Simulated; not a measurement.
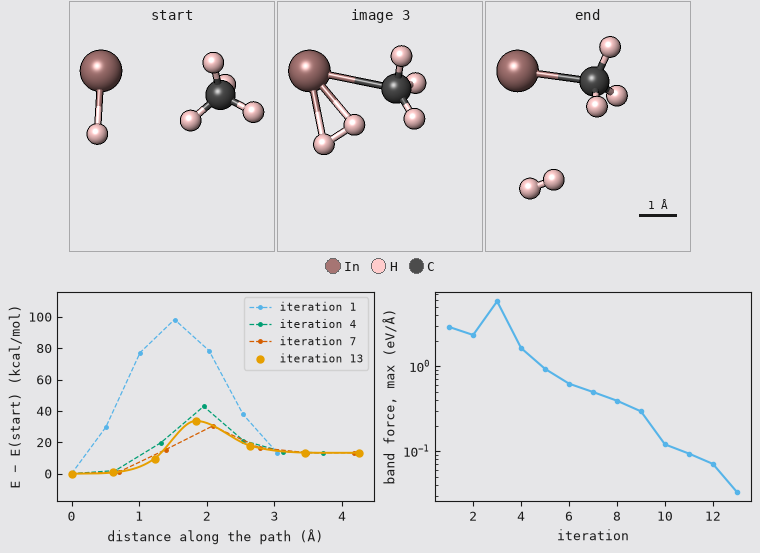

A nudged-elastic-band calculation for CH5In, made up of InH and CH4. Images are numbered from 0 (start) to 6 (end). The plot follows the band through its iterations. A ball-and-stick model, seen at a tilt.

Method: RKS PBE0-D4/def2-SVP. Settings: 5 movable images; climbing image.

Q: Did the band converge, and can the barrier be trusted?

A: The run is converged, with reservations. The band converged in 13 iterations. The largest component of the band force went from 2.9 to 0.033 eV/Å. The climbing image converged on the top of the path. The largest force component is 0.27 eV/Å at the start and 0.42 eV/Å at the end; unless such forces sit on atoms held in place, that end is no minimum, and the barrier measured from it can be far off. The first iteration put the highest image at 98.3 kcal/mol. The highest point, image 3, lies 33.7 kcal/mol above the start and 20.3 kcal/mol above the end; the end is at +13.3 kcal/mol relative to the start.

Limits of the set-up: the start holds two separate molecules, 2.6 Å apart at their closest, whose relative position is a soft coordinate.

Cost: 90 s on 2 threads of Arm Neoverse V2, with other jobs on the host.
